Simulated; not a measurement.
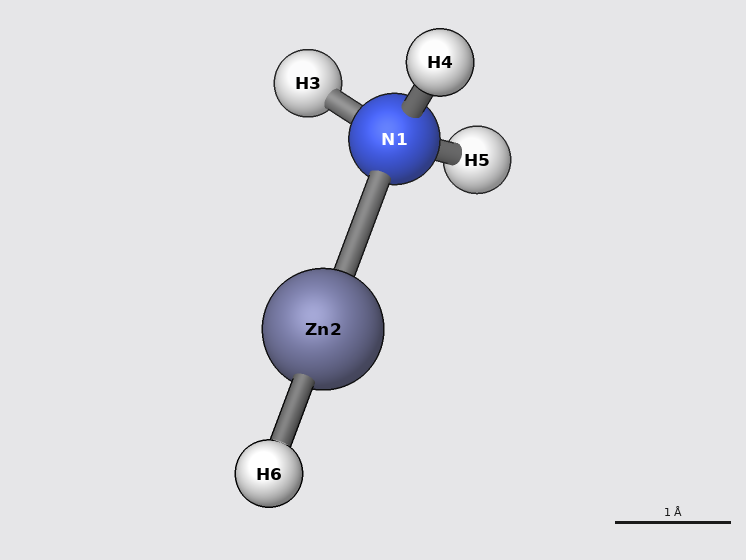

Numbered structure. Charge +1, singlet. The computed structure is the end point of a PBE0-D4/def2-TZVP optimisation. No frequency run is at hand to confirm it as a minimum.

Question: How are the neighbours of atom 1 arranged?

Answer: N1 has 4 neighbours (Zn2 at 1.99, H3 at 1.02, H4 at 1.02, H5 at 1.02 Å); the arrangement is tetrahedral.

Question: Describe the coordination of atom 2.

Answer: Zn2 has 2 neighbours (N1 at 1.99, H6 at 1.51 Å); the arrangement is linear.

The PBE0-D4/def2-TZVP relaxation behind this (6 atoms in its input) took 5.5 s on 2 threads of AMD EPYC 9R14. The host was shared, so the time is rough. The program was a development build.
